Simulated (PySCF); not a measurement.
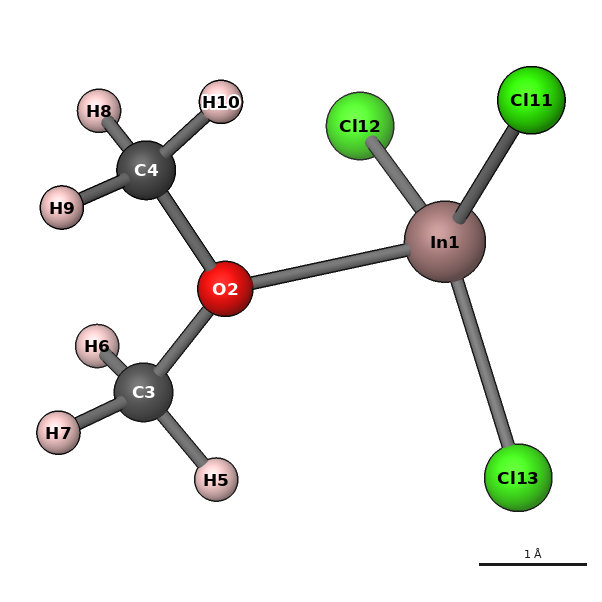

Orthographic view with a scale bar. Computed geometry: PBE0-D3(BJ)/def2-SVP optimisation. No frequency run is at hand to confirm it as a minimum.

Reconstruct the coordinates (Å) as seen: x to the right, y up, z towards the viewer, origin at the mean of the atomic positions.

```xyz
13
C2H6Cl3InO
In   1.92   0.24  -0.45
O   -0.14  -0.20   0.37
C   -0.91  -1.17  -0.33
C   -0.88   0.91   0.84
H   -0.23  -1.99  -0.59
H   -1.34  -0.74  -1.25
H   -1.71  -1.55   0.33
H   -1.33   1.47   0.00
H   -1.67   0.56   1.52
H   -0.18   1.55   1.39
Cl   2.73   1.57   1.29
Cl   1.12   1.33  -2.37
Cl   2.61  -1.97  -0.75
```

Run time: the PBE0-D3(BJ)/def2-SVP geometry optimisation behind this (13 atoms in its input) took 7.7 min on one thread of Arm Neoverse V2, with a peak memory of 0.63 GiB. The host was shared with other jobs, which can slow a run.
